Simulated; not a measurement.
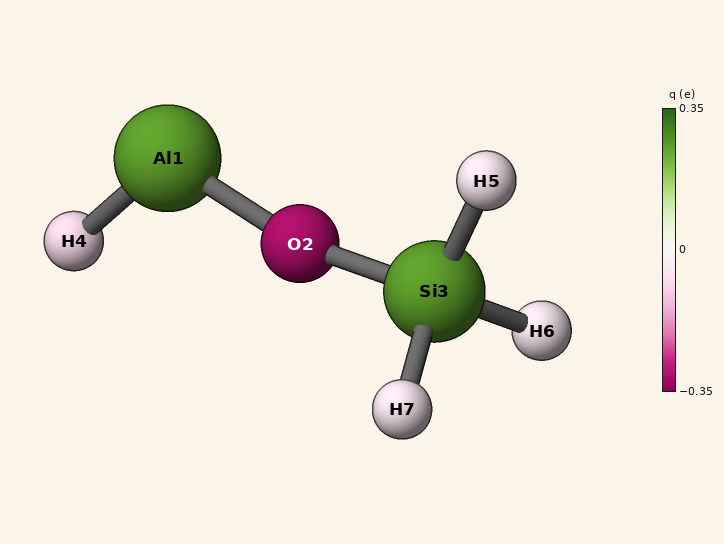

Atoms are coloured by their Mulliken charges. The species is neutral and a spin doublet. The geometry was computed by an optimisation with PBE0-D4/def2-TZVP. Level of theory: UKS PBE0-D4/def2-TZVP.

List the Mulliken charges.

```
atom  value (e)
 Al1       0.25
  O2      −0.30
 Si3       0.25
  H4      −0.08
  H5      −0.04
  H6      −0.04
  H7      −0.04
```

Mulliken values depend strongly on the basis set and can even reverse the polarity of a bond.

Run time: the PBE0-D4/def2-TZVP relaxation behind this (7 atoms in its input) took 61 s (wall time) on 4 threads of AMD EPYC 7R13. The host was shared with other jobs. The program was a development build.
